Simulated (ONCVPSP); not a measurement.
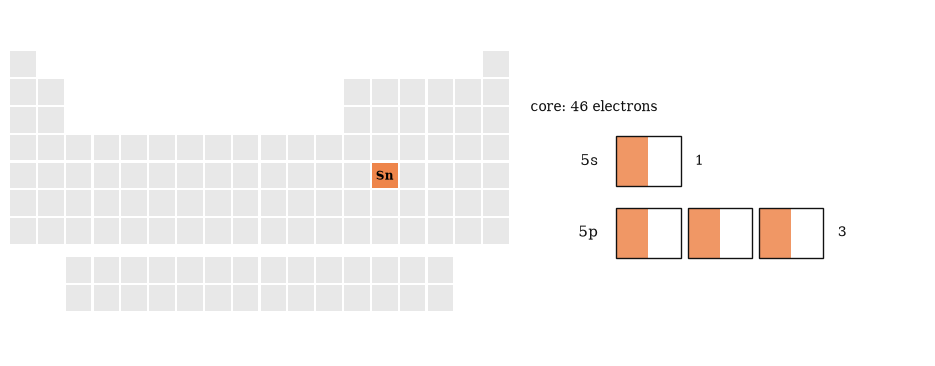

*Left, the place of tin in the periodic table; right, the valence shells of the reference configuration: a box for each of the 2l + 1 orbitals, shaded by the share of the shell that is filled, with the electron count at the right.*

**Pseudopotential generation, with input and output: Sn**

Tin (Sn, Z = 50), core [Kr] 4d10, reference valence 5s1 5p3, valence charge 4. Level asked for: ONCV potential, PBE, fully relativistic, made with ONCVPSP 4.0.1.

## The input
```
# ATOM AND REFERENCE CONFIGURATION
# atsym  z   nc   nv     iexc    psfile
  Sn 50.00    9    2        4      upf
#
#   n    l    f
    1    0    2.00
    2    0    2.00
    2    1    6.00
    3    0    2.00
    3    1    6.00
    3    2   10.00
    4    0    2.00
    4    1    6.00
    4    2   10.00
    5    0    1.00
    5    1    3.00
#
# PSEUDOPOTENTIAL AND OPTIMIZATION
# lmax
    2
#
#   l,   rc,      ep,       ncon, nbas, qcut
    0    1.70    0.00    3    5    4.50
    1    2.20    0.00    4    8    3.80
    2    2.30    0.40    5    9    4.90
#
# LOCAL POTENTIAL
# lloc, lpopt,  rc(5),   dvloc0
    4    4    1.60    6.00
#
# VANDERBILT-KLEINMAN-BYLANDER PROJECTORs
# l, nproj, debl
    0    2    3.90
    1    2    0.70
    2    2    3.80
#
# MODEL CORE CHARGE
# icmod, fcfact, rcfact
    0    0.00    0.00
#
# LOG DERIVATIVE ANALYSIS
# epsh1, epsh2, depsh
   -2.00    5.00    0.02
#
# OUTPUT GRID
# rlmax, drl
    6.00    0.01
#
# TEST CONFIGURATIONS
# ncnf
    4
# nvcnf
#   n    l    f
    2
    5    0    2.00
    5    1    2.00
#
    2
    5    0    2.00
    5    1    1.00
#
    2
    5    0    2.00
    5    1    0.00
#
    2
    5    0    0.00
    5    1    4.00
#
```

Command:
```bash
oncvpspr.x < Sn.dat > Sn.out
```

## Log (extracts)
```
ONCVPSP  (Optimized Norm-Conservinng Vanderbilt PSeudopotential)
relativistic version 4.0.1

ONCVPSP  (Optimized Norm-Conservinng Vanderbilt PSeudopotential)
relativistic version 4.0.1 03/01/2019

While it is not required under the terms of the GNU GPL, it is
suggested that you cite D. R. Hamann, Phys. Rev. B 88, 085117 (2013)
in any publication utilizing these pseudopotentials.

test_data: must have ncon+3 <= nbas <= ncon+5, l=   0
 for nproj=2
ERROR: test_data found   1 ERROR; stopping
```

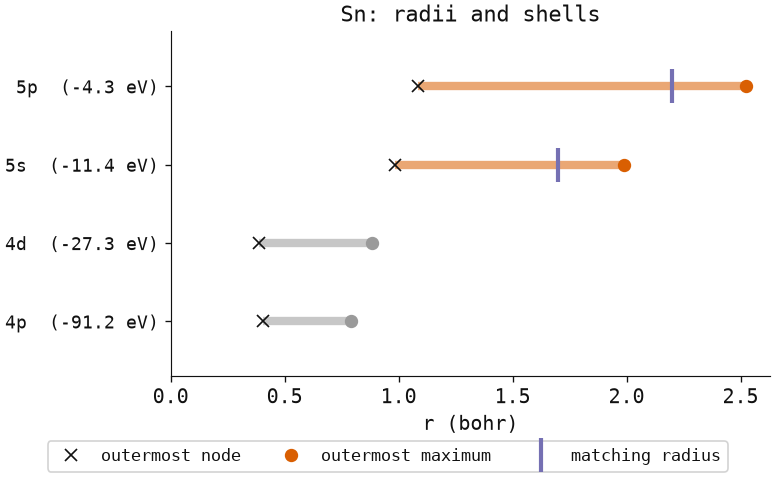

*Outer shells of the all-electron reference atom: each bar runs from the outermost node (or the nucleus) to the outermost maximum of u(r); the tick is the radius chosen for the pseudo-wave. Shells without a tick have no pseudo-wave of their own. Levels, nodes and maxima are from ld1.x, scalar-relativistic.*

- Radii against the shells: 5s: 1.70 bohr, between node and maximum; 5p: 2.20 bohr, between node and maximum.

## Outcome

| quantity | value |
| --- | --- |
| outcome | refused by the program |
| hardware | 1 CPU thread, shared host |

## Diagnosis

The generator stopped with the message “test_data: must have ncon+3 <= nbas <= ncon+5, l= 0”. In words: the input breaks a rule of the program on the basis size: nbas must lie between ncon + 3 and ncon + 5.

Cost: the ONCVPSP run behind this lasted 0.01 s of wall time on one thread (processor not recorded).
